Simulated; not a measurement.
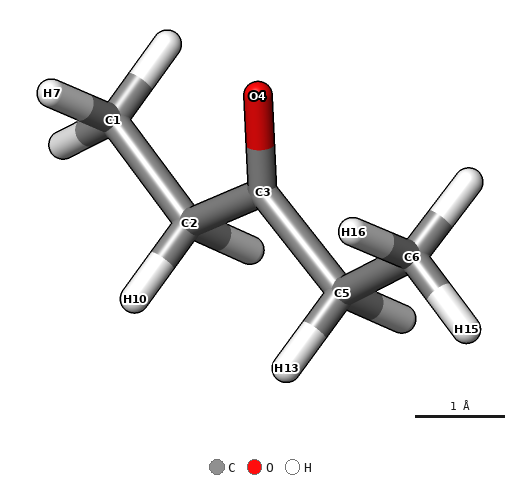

Figure 1. The structure as given in the input (stick view, seen at a tilt; atoms are numbered from 1 in the order of the input). Bond lengths as drawn: C–C 1.54 to 1.55 Å, C–H 1.09 Å and C–O 1.22 Å.

## Run report: C$_{5}$H$_{10}$O (charge +1), geometry relaxation

- system: C$_{5}$H$_{10}$O, charge +1, multiplicity 2
- method: HF/STO-3G, UHF

The geometry was optimised with HF/STO-3G. Figures and captions count atoms from 1; the log counts them from 0 in places.

Input file:
```yaml
crystal:
  periodic: [false, false, false]
  atoms:
    - symbol: C
      position_ang: [-2.277652, -1.127167, -0.504489]
    - symbol: C
      position_ang: [-0.822407, -0.769678, -0.853884]
    - symbol: C
      position_ang: [-0.137841, 0.079940, 0.246085]
    - symbol: O
      position_ang: [-0.710692, 0.412676, 1.267989]
    - symbol: C
      position_ang: [1.330426, 0.474467, -0.052166]
    - symbol: C
      position_ang: [1.957651, 1.313191, 1.075107]
    - symbol: H
      position_ang: [-2.320276, -1.697014, 0.418571]
    - symbol: H
      position_ang: [-2.871513, -0.227790, -0.373966]
    - symbol: H
      position_ang: [-2.721648, -1.721558, -1.297604]
    - symbol: H
      position_ang: [-0.237790, -1.676656, -1.001277]
    - symbol: H
      position_ang: [-0.786315, -0.214036, -1.789851]
    - symbol: H
      position_ang: [1.353941, 1.027942, -0.989834]
    - symbol: H
      position_ang: [1.906454, -0.436623, -0.207681]
    - symbol: H
      position_ang: [1.399068, 2.232093, 1.224056]
    - symbol: H
      position_ang: [2.983984, 1.569428, 0.829247]
    - symbol: H
      position_ang: [1.954621, 0.760784, 2.009678]
basis:
  gaussian:
    orbitals: STO-3G
total_charge: 1
magnetization:
  spin_polarized: true
  initial_magnetization: 1
hamiltonian:
  xc: hf
relax: {}
```

Run on 1 thread of Arm Neoverse V2, 24 GiB of memory available, shared host.

Launch command:
```bash
dft run molecule.yaml --threads 1 --pin off --max-ram 3480MiB --events-out events.jsonl --progress --plain --runs-dir runs
```

Log:
```
The last accepted step is kept in runs//last_step.txt (removed where the run ends without a failure and the disk answers)
Functional definition: HF
  name "HF"
  exchange = exact_x
  correlation = 0
614 factors; integrals over basis functions are off by at most 1.5e-5 eV
mean field evaluation 1: about -7245.4520 eV, gradient 2.6e1 eV
mean field evaluation 2: about -7245.6771 eV, gradient 2.6e1 eV
mean field evaluation 4: about -7250.6691 eV, gradient 4.6e0 eV
mean field evaluation 8: about -7251.4042 eV, gradient 1.8e-1 eV
mean field evaluation 16: about -7244.3549 eV, gradient 2.6e0 eV
mean field -7251.40631414 eV, -266.4842668648 hartree, gradient 2.1e-5 eV, S^2 0.792810; 0 other end points of the search recorded, 0 dependent functions left out
the calculation of the forces begins
reference -7251.40631414 eV, -266.4842668648 hartree; 24, 23 occupied and 16, 17 virtual orbitals, 614 factors
relax step   1: F+E_penalty+E_count = -7251.40631414 eV  Δ(F+E_penalty+E_count) = +0.000e0 eV  max|allowed force component| = 6.007e0 eV/Å  Δτ_max = 0.0000 Å  (45 SCF iters, accepted)
these checks for a lower state are left out or cut short: starts, cluster_reference, orbital_swaps, neighbouring_geometries, increment
614 factors; integrals over basis functions are off by at most 1.4e-5 eV
mean field -7251.72737252 eV, -266.4960655426 hartree, gradient 1.8e-5 eV, S^2 0.794394; 0 other end points of the search recorded, 0 dependent functions left out
the calculation of the forces begins
reference -7251.72737252 eV, -266.4960655426 hartree; 24, 23 occupied and 16, 17 virtual orbitals, 614 factors
relax step   2: F+E_penalty+E_count = -7251.72737252 eV  Δ(F+E_penalty+E_count) = -3.211e-1 eV  max|allowed force component| = 1.176e0 eV/Å  Δτ_max = 0.0663 Å  (42 SCF iters, accepted)
these checks for a lower state are left out or cut short: starts, cluster_reference, orbital_swaps, neighbouring_geometries, increment
614 factors; integrals over basis functions are off by at most 1.4e-5 eV
mean field -7251.75671250 eV, -266.4971437672 hartree, gradient 7.6e-6 eV, S^2 0.795444; 0 other end points of the search recorded, 0 dependent functions left out
the calculation of the forces begins
reference -7251.75671250 eV, -266.4971437672 hartree; 24, 23 occupied and 16, 17 virtual orbitals, 614 factors
relax step   3: F+E_penalty+E_count = -7251.75671250 eV  Δ(F+E_penalty+E_count) = -2.934e-2 eV  max|allowed force component| = 3.608e-1 eV/Å  Δτ_max = 0.0408 Å  (36 SCF iters, accepted)
these checks for a lower state are left out or cut short: starts, cluster_reference, orbital_swaps, neighbouring_geometries, increment
614 factors; integrals over basis functions are off by at most 1.4e-5 eV
mean field evaluation 32: about -7251.7610 eV, gradient 1.1e-5 eV
mean field -7251.76101118 eV, -266.4973017408 hartree, gradient 1.1e-5 eV, S^2 0.795406; 0 other end points of the search recorded, 0 dependent functions left out
the calculation of the forces begins
reference -7251.76101118 eV, -266.4973017408 hartree; 24, 23 occupied and 16, 17 virtual orbitals, 614 factors
relax step   4: F+E_penalty+E_count = -7251.76101118 eV  Δ(F+E_penalty+E_count) = -4.299e-3 eV  max|allowed force component| = 8.009e-2 eV/Å  Δτ_max = 0.0253 Å  (36 SCF iters, accepted)
these checks for a lower state are left out or cut short: starts, cluster_reference, orbital_swaps, neighbouring_geometries, increment
614 factors; integrals over basis functions are off by at most 1.4e-5 eV
mean field -7251.76141879 eV, -266.4973167202 hartree, gradient 1.8e-5 eV, S^2 0.795175; 0 other end points of the search recorded, 0 dependent functions left out
the calculation of the forces begins
reference -7251.76141879 eV, -266.4973167202 hartree; 24, 23 occupied and 16, 17 virtual orbitals, 614 factors
relax step   5: F+E_penalty+E_count = -7251.76141879 eV  Δ(F+E_penalty+E_count) = -4.076e-4 eV  max|allowed force component| = 2.280e-2 eV/Å  Δτ_max = 0.0113 Å  (36 SCF iters, accepted)
these checks for a lower state are left out or cut short: starts, cluster_reference, orbital_swaps, neighbouring_geometries, increment
614 factors; integrals over basis functions are off by at most 1.4e-5 eV
mean field -7251.76146920 eV, -266.4973185726 hartree, gradient 1.8e-5 eV, S^2 0.795213; 0 other end points of the search recorded, 0 dependent functions left out
the calculation of the forces begins
reference -7251.76146920 eV, -266.4973185726 hartree; 24, 23 occupied and 16, 17 virtual orbitals, 614 factors
relax step   6: F+E_penalty+E_count = -7251.76146920 eV  Δ(F+E_penalty+E_count) = -5.041e-5 eV  max|allowed force component| = 4.395e-3 eV/Å  Δτ_max = 0.0014 Å  (37 SCF iters, accepted)
614 factors; integrals over basis functions are off by at most 1.4e-5 eV
mean field evaluation 64: about -7233.6743 eV, gradient 2.2e1 eV
mean field evaluation 96: about -7241.4198 eV, gradient 1.0e1 eV
```

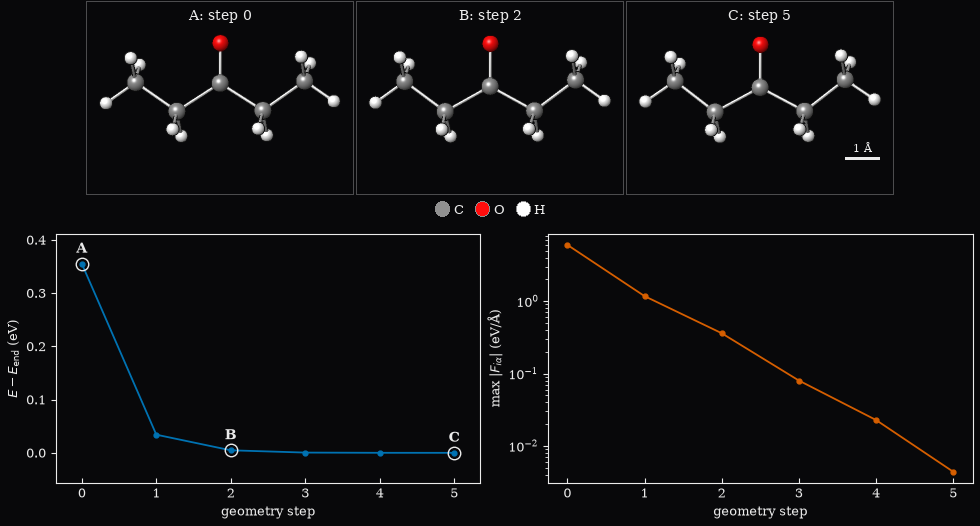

Figure 2. Frames of the relaxation (ball-and-stick view, seen at a tilt) above the curves, on which the letters mark them (the first geometry is step 0 here and step 1 in the log).

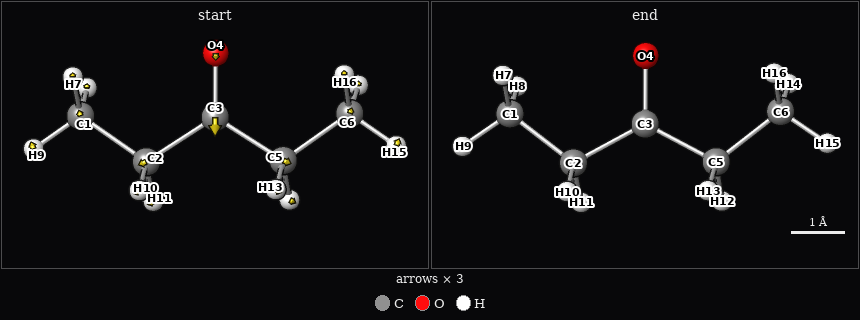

Figure 3. Before (left) and after (right) the relaxation, at one scale (ball-and-stick view, seen at a tilt). The yellow arrows give the displacements, magnified 3 times. The largest move after the best rigid fit is that of C3, 0.13 Å. Largest moves by element: C 0.13 Å, H 0.05 Å, O 0.05 Å. Distances before and after: C3–O4 1.218 → 1.298 Å, C2–C3 1.549 → 1.543 Å. Among the angles that change: C2–C3–C5 114.9° → 123.9°, C2–C3–O4 122.5° → 118.1°, C3–C5–H12 108.4° → 105.3°. Over 5 geometry steps the energy falls by 0.355 eV. The largest force component goes from 6 to 0.0044 eV/Å. (Atoms are counted from 1 in the order of the input.)

```
mean field -7251.76146920 eV, -266.4973185726 hartree, gradient 1.8e-5 eV, S^2 0.795213; 1 other end points of the search recorded, 0 dependent functions left out
the calculation of the forces begins
reference -7251.76146920 eV, -266.4973185726 hartree; 24, 23 occupied and 16, 17 virtual orbitals, 614 factors
Total energy: -7251.76146920 eV, -266.4973185726 hartree
Atom 0 at    -2.308477    -1.122756    -0.474773 Å, force     0.004395     0.001436    -0.000429 eV/Å
Atom 1 at    -0.857834    -0.801997    -0.889022 Å, force     0.001941    -0.001215    -0.003969 eV/Å
Atom 2 at    -0.077415     0.044868     0.138249 Å, force    -0.002334     0.001582     0.003866 eV/Å
Atom 3 at    -0.688049     0.399578     1.227501 Å, force     0.001729    -0.001093    -0.002915 eV/Å
Atom 4 at     1.386225     0.494940    -0.053352 Å, force     0.002253    -0.000996    -0.003866 eV/Å
Atom 5 at     1.950250     1.330968     1.113604 Å, force    -0.002495    -0.002507    -0.002996 eV/Å
Atom 6 at    -2.332601    -1.695010     0.448449 Å, force    -0.001262    -0.001152     0.002770 eV/Å
Atom 7 at    -2.888682    -0.212559    -0.351075 Å, force    -0.002431     0.001761     0.001086 eV/Å
Atom 8 at    -2.761854    -1.717436    -1.262045 Å, force    -0.001464    -0.002196    -0.003180 eV/Å
Atom 9 at    -0.260860    -1.708339    -1.029382 Å, force    -0.002156     0.001321     0.000347 eV/Å
Atom 10 at    -0.813334    -0.235521    -1.824215 Å, force    -0.001209    -0.001655     0.001984 eV/Å
Atom 11 at     1.397143     1.047945    -0.997604 Å, force     0.000700    -0.000546     0.002699 eV/Å
Atom 12 at     1.954155    -0.427172    -0.210237 Å, force    -0.000400     0.002318     0.000979 eV/Å
Atom 13 at     1.381820     2.247217     1.246918 Å, force    -0.001012     0.002550     0.001625 eV/Å
Atom 14 at     2.977268     1.592556     0.877390 Å, force     0.003856     0.000892    -0.001213 eV/Å
Atom 15 at     1.942256     0.762719     2.039575 Å, force    -0.000110    -0.000500     0.003213 eV/Å
Dipole moment:     0.127954    -0.074370    -0.228177 e Å
```

Trajectory as extended XYZ (Å, eV, eV/Å), 6 frames, from step=1 to step=6:
```
16
Properties=species:S:1:pos:R:3:forces:R:3 step=1 energy=-7251.40631
C    -2.2777   -1.1272   -0.5045   -0.3514   0.0500   0.3372
C    -0.8224   -0.7697   -0.8539   -1.3640  -0.5460  -0.0613
C    -0.1378    0.0799    0.2461    3.3666  -1.9548  -6.0067
O    -0.7107    0.4127    1.2680   -2.6493   1.5387   4.7264
C     1.3304    0.4745   -0.0522    0.9494   0.7865   0.8016
C     1.9577    1.3132    1.0751   -0.0833   0.2025   0.4379
H    -2.3203   -1.6970    0.4186    0.0009  -0.1106  -0.0049
H    -2.8715   -0.2278   -0.3740   -0.0555   0.0408  -0.0863
H    -2.7216   -1.7216   -1.2976    0.1584   0.0260  -0.0620
H    -0.2378   -1.6767   -1.0013    0.4239   0.0232   0.2598
H    -0.7863   -0.2140   -1.7899    0.2797   0.4083   0.0526
H     1.3539    1.0279   -0.9898   -0.4476  -0.0097  -0.2179
H     1.9065   -0.4366   -0.2077   -0.3022  -0.3951  -0.0121
H     1.3991    2.2321    1.2241    0.0318   0.0917  -0.0534
H     2.9840    1.5694    0.8292   -0.0461  -0.0913  -0.1384
H     1.9546    0.7608    2.0097    0.0886  -0.0600   0.0273
16
Properties=species:S:1:pos:R:3:forces:R:3 step=2 energy=-7251.72737
C    -2.3236   -1.1459   -0.5073    0.0558   0.0382   0.0319
C    -0.8643   -0.7906   -0.8637    0.1768   0.1838   0.2163
C    -0.1075    0.0624    0.1917    0.6601  -0.3845  -1.1760
O    -0.7068    0.4104    1.2610   -0.6502   0.3779   1.1596
C     1.3669    0.4986   -0.0328   -0.3169  -0.1019   0.0326
C     1.9903    1.3396    1.1017   -0.0661  -0.0321  -0.0136
H    -2.3742   -1.7333    0.4058    0.0349   0.0132  -0.0079
H    -2.9302   -0.2513   -0.3936    0.0371   0.0070  -0.0045
H    -2.7327   -1.7382   -1.3206    0.0100   0.0001  -0.0069
H    -0.2337   -1.6771   -0.9833   -0.1078  -0.0452  -0.1050
H    -0.7883   -0.1984   -1.7808   -0.0812  -0.1184  -0.0669
H     1.3376    1.0356   -0.9859    0.1550   0.0182   0.0212
H     1.8963   -0.4453   -0.1953    0.1280   0.0910  -0.0174
H     1.4486    2.2710    1.2448   -0.0165  -0.0240  -0.0247
H     3.0126    1.5756    0.8210   -0.0001  -0.0058  -0.0107
H     2.0088    0.7868    2.0373   -0.0189  -0.0177  -0.0278
16
Properties=species:S:1:pos:R:3:forces:R:3 step=3 energy=-7251.75671
C    -2.3142   -1.1324   -0.4887    0.0070  -0.0179  -0.0381
C    -0.8605   -0.7969   -0.8780    0.0803   0.1204   0.1701
C    -0.0938    0.0543    0.1676    0.2009  -0.1151  -0.3608
O    -0.7028    0.4081    1.2538   -0.0422   0.0242   0.0759
C     1.3777    0.4964   -0.0444   -0.2092  -0.0471   0.0624
C     1.9669    1.3343    1.1080    0.0307  -0.0039  -0.0294
H    -2.3490   -1.7122    0.4299   -0.0025   0.0126  -0.0115
H    -2.9057   -0.2283   -0.3705    0.0079  -0.0150   0.0034
H    -2.7444   -1.7263   -1.2905   -0.0200   0.0130   0.0380
H    -0.2513   -1.6966   -1.0123   -0.0298   0.0180  -0.0010
H    -0.8045   -0.2219   -1.8079   -0.0139  -0.0233   0.0218
H     1.3753    1.0434   -0.9928    0.0123  -0.0081   0.0313
H     1.9328   -0.4335   -0.2043   -0.0031   0.0338   0.0091
H     1.4101    2.2576    1.2444    0.0073  -0.0154   0.0031
H     2.9923    1.5825    0.8480   -0.0222   0.0115   0.0372
H     1.9710    0.7716    2.0378   -0.0033   0.0123  -0.0116
16
Properties=species:S:1:pos:R:3:forces:R:3 step=4 energy=-7251.76101
C    -2.3112   -1.1266   -0.4798   -0.0015   0.0007   0.0025
C    -0.8594   -0.8006   -0.8856    0.0324   0.0294   0.0275
C    -0.0820    0.0478    0.1461   -0.0049   0.0000   0.0131
O    -0.6930    0.4025    1.2364    0.0442  -0.0250  -0.0801
C     1.3840    0.4959   -0.0501   -0.0485  -0.0176  -0.0026
C     1.9568    1.3325    1.1120   -0.0013   0.0008   0.0026
H    -2.3384   -1.7008    0.4422   -0.0040   0.0022  -0.0014
H    -2.8948   -0.2182   -0.3576   -0.0017  -0.0040   0.0020
H    -2.7584   -1.7214   -1.2713    0.0098   0.0116   0.0148
H    -0.2592   -1.7052   -1.0243   -0.0062   0.0096  -0.0015
H    -0.8121   -0.2319   -1.8195    0.0001  -0.0090   0.0076
H     1.3916    1.0474   -0.9955    0.0031  -0.0072   0.0086
H     1.9486   -0.4284   -0.2077   -0.0046   0.0107  -0.0009
H     1.3918    2.2509    1.2463    0.0027  -0.0014   0.0037
H     2.9838    1.5904    0.8693   -0.0201  -0.0057   0.0037
H     1.9520    0.7660    2.0391    0.0004   0.0048   0.0003
16
Properties=species:S:1:pos:R:3:forces:R:3 step=5 energy=-7251.76142
C    -2.3078   -1.1221   -0.4742   -0.0036  -0.0124  -0.0207
C    -0.8572   -0.8018   -0.8892   -0.0076  -0.0009   0.0140
C    -0.0771    0.0443    0.1383   -0.0174   0.0173   0.0197
O    -0.6881    0.3996    1.2277    0.0144  -0.0102  -0.0228
C     1.3860    0.4945   -0.0538   -0.0036   0.0013   0.0156
C     1.9492    1.3307    1.1135    0.0215   0.0021  -0.0113
H    -2.3325   -1.6948    0.4488    0.0041   0.0009  -0.0002
H    -2.8885   -0.2121   -0.3505    0.0039   0.0017  -0.0006
H    -2.7606   -1.7167   -1.2621   -0.0050   0.0015   0.0062
H    -0.2601   -1.7081   -1.0294   -0.0049  -0.0023  -0.0031
H    -0.8125   -0.2350   -1.8240   -0.0033  -0.0025  -0.0007
H     1.3964    1.0474   -0.9981    0.0035   0.0015   0.0018
H     1.9537   -0.4277   -0.2105    0.0051   0.0036   0.0006
H     1.3811    2.2472    1.2471   -0.0024  -0.0019  -0.0030
H     2.9763    1.5920    0.8765   -0.0026   0.0029   0.0071
H     1.9417    0.7628    2.0398   -0.0021  -0.0026  -0.0025
16
Properties=species:S:1:pos:R:3:forces:R:3 step=6 energy=-7251.76147
C    -2.3085   -1.1228   -0.4748    0.0044   0.0014  -0.0004
C    -0.8578   -0.8020   -0.8890    0.0019  -0.0012  -0.0040
C    -0.0774    0.0449    0.1382   -0.0023   0.0016   0.0039
O    -0.6880    0.3996    1.2275    0.0017  -0.0011  -0.0029
C     1.3862    0.4949   -0.0534    0.0023  -0.0010  -0.0039
C     1.9503    1.3310    1.1136   -0.0025  -0.0025  -0.0030
H    -2.3326   -1.6950    0.4484   -0.0013  -0.0012   0.0028
H    -2.8887   -0.2126   -0.3511   -0.0024   0.0018   0.0011
H    -2.7619   -1.7174   -1.2620   -0.0015  -0.0022  -0.0032
H    -0.2609   -1.7083   -1.0294   -0.0022   0.0013   0.0003
H    -0.8133   -0.2355   -1.8242   -0.0012  -0.0017   0.0020
H     1.3971    1.0479   -0.9976    0.0007  -0.0005   0.0027
H     1.9542   -0.4272   -0.2102   -0.0004   0.0023   0.0010
H     1.3818    2.2472    1.2469   -0.0010   0.0026   0.0016
H     2.9773    1.5926    0.8774    0.0039   0.0009  -0.0012
H     1.9423    0.7627    2.0396   -0.0001  -0.0005   0.0032
```

Key numbers:

- outcome: converged
- total energy: −266.497319 hartree
- basis functions: 40
- largest force: 0.005 eV/Å
- ⟨S²⟩: 0.795
- SCF solution under orbital rotations: stable
- wall time: 8.7 s
- peak memory: 0.1 GiB
